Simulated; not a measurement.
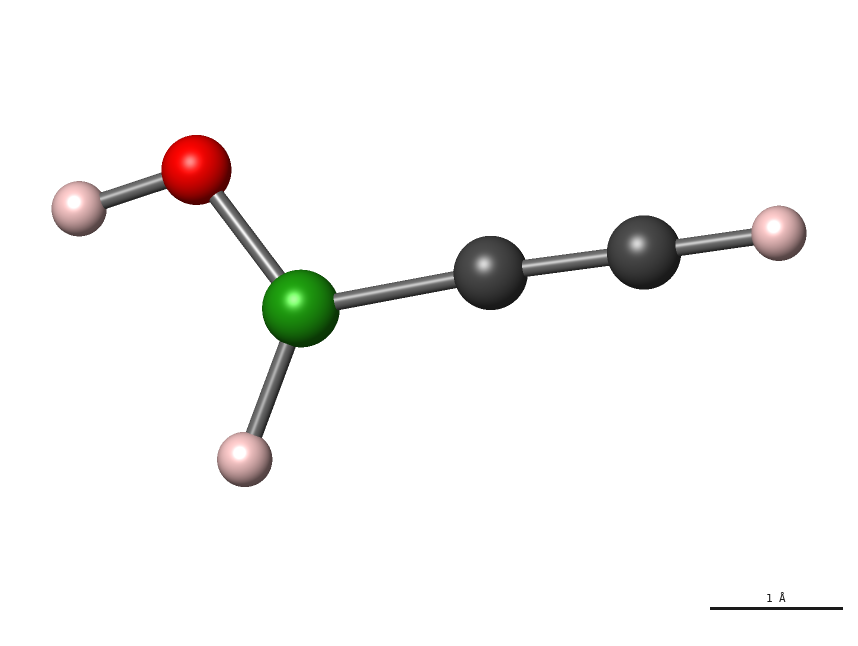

Rendered structure (ball-and-stick style). Colours: boron green, carbon dark grey, oxygen red, hydrogen pink.

The computed structure is the end point of a PBE-D4/def2-SVP optimisation. No frequency run is at hand to confirm it as a minimum.

Identify the structure.

The molecule is C2H3BO. The point group is Cs. All atoms lie on one plane. Coordination: 1 B trigonal planar; 2 C linear; 1 O bent.

Time and hardware: the run behind this (7 atoms in its input) took 18 s of wall time on 2 threads of Arm Neoverse V2. The host was shared, so the time is rough. The program was a development build.
